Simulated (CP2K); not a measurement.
# MNDO run of C3H4ClO (SMILES C=C(Cl)[CH]O)

What is the energy change on altering one bond length of C3H4ClO at MNDO? Input form: an ASE script.

Program for the calculation: CP2K 2026.2.

1 further run of the same task is left out (set aside as unsound or not needed).

## 1. The structure to begin with

The species is C3H4ClO (9 atoms), meant as a doublet with charge 0. As SMILES, `C=C(Cl)[CH]O`. The coordinates come from a GFN2-xTB relaxation. This is one conformer, not always the lowest.

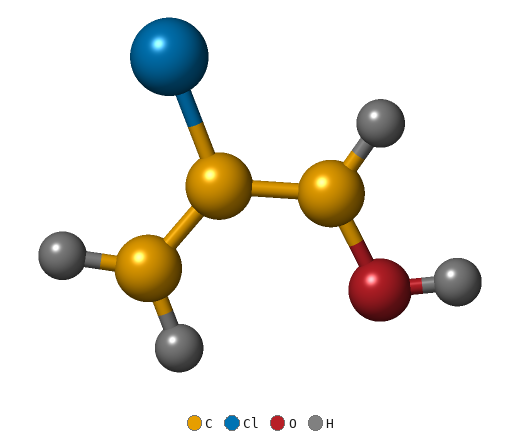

Viewed from a chosen angle; carbon amber, chlorine blue, oxygen red, hydrogen grey.

## 2. Energy and gradient at MNDO

run.py reads:

```python
import numpy as np
from ase import Atoms
from ase.calculators.cp2k import CP2K

atoms = Atoms(['C', 'C', 'Cl', 'C', 'O', 'H', 'H', 'H', 'H'],
              positions=[(-0.303570, 0.813840, 1.203510),
                         (0.169280, 0.645690, -0.063610),
                         (0.813910, 2.019830, -0.916510),
                         (0.196750, -0.540370, -0.781580),
                         (-0.278710, -1.684870, -0.226950),
                         (-0.289060, 1.769620, 1.688950),
                         (-0.700920, -0.033790, 1.728860),
                         (0.591790, -0.573370, -1.784860),
                         (-0.199480, -2.416580, -0.847800)])
atoms.set_cell([17.5, 20.4, 19.5])
atoms.center()
inp = """
&FORCE_EVAL
   METHOD QUICKSTEP
   &DFT
      CHARGE 0
      MULTIPLICITY 2
      UKS T
      &QS
         METHOD MNDO
         EPS_DEFAULT 1.0E-10
         &SE
            &COULOMB
               CUTOFF [angstrom] 50
               RC_RANGE [angstrom] 0
            &END COULOMB
            &EXCHANGE
               CUTOFF [angstrom] 50
               RC_RANGE [angstrom] 0
            &END EXCHANGE
         &END SE
      &END QS
      &POISSON
         PERIODIC NONE
         POISSON_SOLVER ANALYTIC
      &END POISSON
      &SCF
         SCF_GUESS ATOMIC
         EPS_SCF 1.0E-07
         MAX_SCF 30
         &OT ON
            MINIMIZER DIIS
            PRECONDITIONER FULL_SINGLE_INVERSE
         &END OT
         &OUTER_SCF
            EPS_SCF 1.0E-07
            MAX_SCF 10
         &END OUTER_SCF
      &END SCF
      &PRINT
         &MOMENTS
            PERIODIC F
            REFERENCE COM
            MAX_MOMENT 1
         &END MOMENTS
         &MO_CUBES
            NLUMO 1
            NHOMO -1
            WRITE_CUBE F
         &END MO_CUBES
         &HIRSHFELD OFF
         &END HIRSHFELD
      &END PRINT
   &END DFT
   &SUBSYS
   &END SUBSYS
&END FORCE_EVAL
"""
cp2k = CP2K(command="cp2k.psmp -s", label="molecule", inp=inp, basis_set=None, basis_set_file=None, potential_file=None, pseudo_potential=None, xc=None, cutoff=None, max_scf=None, charge=None, uks=False,
            force_eval_method=None, print_level="LOW", poisson_solver=None, stress_tensor=False)
atoms.calc = cp2k
e = atoms.get_potential_energy()
f = atoms.get_forces()
print(f"energy = {e:.6f} eV")
print("forces (eV/angstrom):")
for s, v in zip(atoms.get_chemical_symbols(), f):
    print(f"{s:2s} {v[0]:10.5f} {v[1]:10.5f} {v[2]:10.5f}")
```

Command:

```
$ OMP_NUM_THREADS=1 python run.py
```

What it wrote:

```text
energy = -1116.604227 eV
forces (eV/angstrom):
C    -0.27774    0.34722    0.88420
C     0.21417    0.56128   -0.22664
Cl    0.31502    0.75891   -0.36517
C    -0.24847   -1.95640   -0.46700
O     0.30514   -0.26363   -0.92363
H    -0.10847    0.41633    0.49764
H    -0.32616   -0.19398    0.70513
H     0.21999   -0.19978   -0.65271
H    -0.09348    0.53004    0.54818
```

molecule.out:

```text
CP2K| version string:                                       CP2K version 2026.2
 CP2K| Input file name                                              molecule.inp

 GLOBAL| Basis set file name                                           BASIS_SET
 GLOBAL| Potential file name                                           POTENTIAL
 GLOBAL| Coordinate file name                                      __STD_INPUT__
 GLOBAL| Method name                                                        CP2K
 GLOBAL| Project name                                                   molecule
 GLOBAL| Run type                                                   ENERGY_FORCE
 GLOBAL| FFT library                                                       FFTW3
 GLOBAL| Diagonalization library                                       ScaLAPACK
 GLOBAL| Global print level                                                  LOW
 GLOBAL| Total number of message passing processes                             1
 GLOBAL| Number of threads for this process                                    1
 GLOBAL| CPU model name           Intel(R) Xeon(R) Platinum 8259CL CPU @ 2.50GHz

 GENERATE|  Preliminary Number of Bonds generated:                             0
 GENERATE|  Achieved consistency in connectivity generation.

 *** WARNING in qs_kind_types.F:2264 :: Information provided in the input ***
 *** file regarding BASIS for KIND <C> will be ignored!                   ***

 *** WARNING in qs_kind_types.F:2264 :: Information provided in the input ***
 *** file regarding BASIS for KIND <Cl> will be ignored!                  ***

 *** WARNING in qs_kind_types.F:2264 :: Information provided in the input ***
 *** file regarding BASIS for KIND <O> will be ignored!                   ***

 *** WARNING in qs_kind_types.F:2264 :: Information provided in the input ***
 *** file regarding BASIS for KIND <H> will be ignored!                   ***

                                   2008 - 2015

 SEMIEMPIRICAL|                             Coulomb Integral cutoff/taper values
 SEMIEMPIRICAL| Cutoff [a.u.]                                             94.486
 SEMIEMPIRICAL| Taper  [a.u.]                                             94.486
 SEMIEMPIRICAL| Range  [a.u.]                                              0.000

 SEMIEMPIRICAL|                            Exchange Integral cutoff/taper values
 SEMIEMPIRICAL| Cutoff [a.u.]                                             94.486
 SEMIEMPIRICAL| Taper  [a.u.]                                             94.486
 SEMIEMPIRICAL| Range  [a.u.]                                              0.000

 TOTAL NUMBERS AND MAXIMUM NUMBERS

  Total number of            - Atomic kinds:                                   4
                             - Atoms:                                          9
                             - Shell sets:                                    14
                             - Shells:                                        14
                             - Primitive Cartesian functions:                 84
                             - Cartesian basis functions:                     24
                             - Spherical basis functions:                     24

  Maximum angular momentum of the orbital basis functions:                     1

 SCF PARAMETERS         Density guess:                                    ATOMIC
                        --------------------------------------------------------
                        max_scf:                                              30
                        max_scf_history:                                       0
                        max_diis:                                              4
                        --------------------------------------------------------
                        eps_scf:                                        1.00E-07
                        eps_scf_history:                                0.00E+00
                        eps_diis:                                       0.00E+00
                        eps_eigval:                                     1.00E-05
                        --------------------------------------------------------
                        level_shift [a.u.]:                             0.000000
                        --------------------------------------------------------
                        Outer loop SCF in use
                        No variables optimised in outer loop
                        eps_scf                                         1.00E-07
                        max_scf                                               10
                        No outer loop optimization
                        step_size                                       5.00E-01

 Extrapolation method: initial_guess

 Spin 1

 Number of electrons:                                                         15
 Number of occupied orbitals:                                                 15
 Number of molecular orbitals:                                                15

 Spin 2

 Number of electrons:                                                         14
 Number of occupied orbitals:                                                 14
 Number of molecular orbitals:                                                14

 Number of orbital functions:                                                 24
 Number of independent orbital functions:                                     24

 SCF WAVEFUNCTION OPTIMIZATION

  ----------------------------------- OT ---------------------------------------
  Minimizer      : DIIS                : direct inversion
                                         in the iterative subspace
                                         using   7 DIIS vectors
                                         safer DIIS on
  Preconditioner : FULL_SINGLE_INVERSE : inversion of
                                         H + eS - 2*(Sc)(c^T*H*c+const)(Sc)^T
  Precond_solver : DEFAULT
  stepsize       :    0.08000000                  energy_gap     :    0.08000000
  eps_taylor     :   0.10000E-15                  max_taylor     :             4
  ----------------------------------- OT ---------------------------------------

  Step     Update method      Time    Convergence         Total energy    Change
  ------------------------------------------------------------------------------
     1 OT DIIS     0.80E-01    0.1     0.14749709       -35.1555106171 -3.52E+01
     2 OT DIIS     0.80E-01    0.0     0.13888408       -36.3496917239 -1.19E+00
     3 OT DIIS     0.80E-01    0.0     0.10476736       -37.3452688100 -9.96E-01
     4 OT SD       0.80E-01    0.0     0.13417980       -37.3504402513 -5.17E-03
     5 OT DIIS     0.80E-01    0.0     0.08588680       -38.1146997973 -7.64E-01
     6 OT DIIS     0.80E-01    0.0     0.07978342       -38.5867767897 -4.72E-01
[... 22 lines of this table left out ...]
    29 OT DIIS     0.80E-01    0.0     0.00242399       -41.0114936037 -3.69E-03
    30 OT DIIS     0.80E-01    0.0     0.00218058       -41.0137528495 -2.26E-03

  Leaving inner SCF loop after reaching    30 steps.

  Core-core repulsion energy [eV]:                           2051.04505869376453
  Core Hamiltonian energy [eV]:                             -1803.26881093272914
  Two-electron integral energy [eV]:                        -2727.63443989484313
  Electronic energy [eV]:                                   -3167.08603088015070

  Total energy [eV]:                                        -1116.04097218638594

  Atomic reference energy [eV]:                              1115.22184184136836
  Heat of formation [kcal/mol]:                               -18.88959599845961

  outer SCF iter =    1 RMS gradient =   0.22E-02 energy =        -41.0137528495

  ----------------------------------- OT ---------------------------------------
  Minimizer      : DIIS                : direct inversion
                                         in the iterative subspace
                                         using   7 DIIS vectors
                                         safer DIIS on
  Preconditioner : FULL_SINGLE_INVERSE : inversion of
                                         H + eS - 2*(Sc)(c^T*H*c+const)(Sc)^T
  Precond_solver : DEFAULT
  stepsize       :    0.08000000                  energy_gap     :    0.08000000
  eps_taylor     :   0.10000E-15                  max_taylor     :             4
  ----------------------------------- OT ---------------------------------------

  Step     Update method      Time    Convergence         Total energy    Change
  ------------------------------------------------------------------------------
     1 OT DIIS     0.80E-01    0.1     0.00503817       -41.0162826114 -2.53E-03
     2 OT DIIS     0.80E-01    0.0     0.00454963       -41.0176247060 -1.34E-03
     3 OT DIIS     0.80E-01    0.0     0.00291276       -41.0226569545 -5.03E-03
     4 OT DIIS     0.80E-01    0.0     0.00216818       -41.0253030761 -2.65E-03
     5 OT DIIS     0.80E-01    0.0     0.00188389       -41.0268335602 -1.53E-03
     6 OT DIIS     0.80E-01    0.0     0.00178873       -41.0276324222 -7.99E-04
[... 22 lines of this table left out ...]
    29 OT DIIS     0.80E-01    0.0     0.00000151       -41.0344520820 -5.21E-10
    30 OT DIIS     0.80E-01    0.0     0.00000130       -41.0344520822 -2.44E-10

  Leaving inner SCF loop after reaching    30 steps.

  Core-core repulsion energy [eV]:                           2051.04505869376453
  Core Hamiltonian energy [eV]:                             -1805.28313161001665
  Two-electron integral energy [eV]:                        -2724.73230807387927
  Electronic energy [eV]:                                   -3167.64928564695674

  Total energy [eV]:                                        -1116.60422695319176

  Atomic reference energy [eV]:                              1115.22184184136836
  Heat of formation [kcal/mol]:                               -31.87856051904092

  outer SCF iter =    2 RMS gradient =   0.13E-05 energy =        -41.0344520822

  ----------------------------------- OT ---------------------------------------
  Minimizer      : DIIS                : direct inversion
                                         in the iterative subspace
                                         using   7 DIIS vectors
                                         safer DIIS on
  Preconditioner : FULL_SINGLE_INVERSE : inversion of
                                         H + eS - 2*(Sc)(c^T*H*c+const)(Sc)^T
  Precond_solver : DEFAULT
  stepsize       :    0.08000000                  energy_gap     :    0.08000000
  eps_taylor     :   0.10000E-15                  max_taylor     :             4
  ----------------------------------- OT ---------------------------------------

  Step     Update method      Time    Convergence         Total energy    Change
  ------------------------------------------------------------------------------
     1 OT DIIS     0.80E-01    0.1     0.00000069       -41.0344520829 -6.63E-10
     2 OT DIIS     0.80E-01    0.0     0.00000063       -41.0344520829 -2.55E-11
     3 OT DIIS     0.80E-01    0.0     0.00000049       -41.0344520830 -8.52E-11
     4 OT DIIS     0.80E-01    0.0     0.00000027       -41.0344520831 -1.20E-10
     5 OT DIIS     0.80E-01    0.0     0.00000014       -41.0344520832 -3.05E-11
     6 OT DIIS     0.80E-01    0.0     0.00000006       -41.0344520832 -6.49E-12

  *** SCF run converged in     6 steps ***

  Core-core repulsion energy [eV]:                           2051.04505869376453
  Core Hamiltonian energy [eV]:                             -1805.28313171665491
  Two-electron integral energy [eV]:                        -2724.73230791127480
  Electronic energy [eV]:                                   -3167.64928567229208

  Total energy [eV]:                                        -1116.60422697852778

  Atomic reference energy [eV]:                              1115.22184184136836
  Heat of formation [kcal/mol]:                               -31.87856110330306

  outer SCF iter =    3 RMS gradient =   0.65E-07 energy =        -41.0344520832
  outer SCF loop converged in   3 iterations or   66 steps

 SE_DIPOLE| Dipole type                                             non-periodic
 SE_DIPOLE| Moment [a.u.]           0.05047153       0.67585524       0.25927660
 SE_DIPOLE| Moment [Debye]          0.12828581       1.71785252       0.65901532
 SE_DIPOLE| Derivative [a.u.]       0.00000000       0.00000000       0.00000000

 *** WARNING in qs_scf_post_se.F:140 :: Printing of MO cube files not ***
 *** implemented for Semi-Empirical method.                           ***

 ENERGY| Total FORCE_EVAL ( QS ) energy [hartree]            -41.034452083168418

 -------------------------------------------------------------------------------
 -                                                                             -
 -                                T I M I N G                                  -
 -                                                                             -
 -------------------------------------------------------------------------------
 SUBROUTINE                       CALLS  ASD         SELF TIME        TOTAL TIME
                                MAXIMUM       AVERAGE  MAXIMUM  AVERAGE  MAXIMUM
 CP2K                                 1  1.0    0.113    0.113    2.631    2.631
 qs_forces                            1  2.0    0.000    0.000    2.492    2.492
 qs_energies                          1  3.0    0.000    0.000    2.481    2.481
 scf_env_do_scf                       1  4.0    0.000    0.000    2.471    2.471
 scf_env_do_scf_inner_loop           66  5.0    0.006    0.006    2.386    2.386
 qs_scf_new_mos                      66  6.0    0.001    0.001    2.203    2.203
 qs_scf_loop_do_ot                   66  7.0    0.001    0.001    2.202    2.202
 ot_scf_mini                         66  8.0    0.002    0.002    2.105    2.105
 dbcsr_multiply_generic            2723 11.2    0.111    0.111    1.934    1.934
 ot_mini                             66  9.0    0.001    0.001    1.407    1.407
 qs_ot_get_derivative               132 10.0    0.002    0.002    1.202    1.202
 make_m2s                          5446 12.2    0.062    0.062    0.959    0.959
 qs_ot_get_derivative_diag          107 11.0    0.004    0.004    0.784    0.784
 make_images                       5446 13.2    0.127    0.127    0.595    0.595
 qs_ot_get_p                        138  8.9    0.001    0.001    0.504    0.504
 -------------------------------------------------------------------------------

 -------------------------------------------------------------------------------
```

Run time: 4.8 s. Hardware: 1 thread of Intel Xeon Platinum 8259CL at 2.50GHz (Skylake/Cascade Lake), shared host; peak memory 0.19 GiB.

[end of part 1 of 2]
